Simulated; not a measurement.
# 1T-ZnBr₂ 3 layers: electron bands

1T-ZnBr₂ 3 layers; a = 3.663 Å in the plane. The plot shows bands computed with PBE and spin–orbit coupling (a plane-wave cutoff of 420 eV and 12 × 12 × 1 k-points). Zero is the top of the valence band.

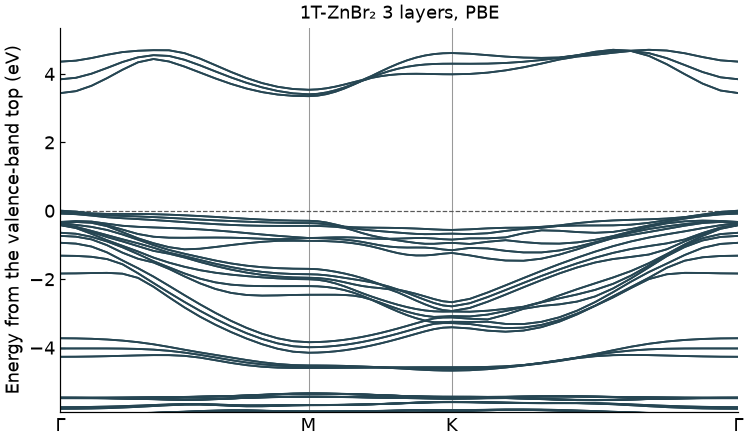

On the lines shown, the highest filled state is at Γ, the lowest empty one at M. The gap between them is 3.35 eV and indirect; the smallest vertical gap is 3.44 eV, at Γ. The uppermost set of filled bands, 18 in number, spans 4.7 eV on these lines. Gaps from PBE tend to fall short of measured ones, often by a third or more.

| point | highest filled (eV) | lowest empty (eV) | difference (eV) |
| --- | --- | --- | --- |
| Γ | 0.00 | 3.44 | 3.44 |
| M | −0.29 | 3.35 | 3.64 |
| K | −0.56 | 3.99 | 4.55 |

The run (SCF and bands, PBE, spin-orbit, ZnBr2, 9 atoms, k-mesh 12×12×1, cutoff 420 eV) took 2.6 min on 4 threads of Intel Xeon Platinum 8259CL at 2.50GHz (Skylake/Cascade Lake), shared host.
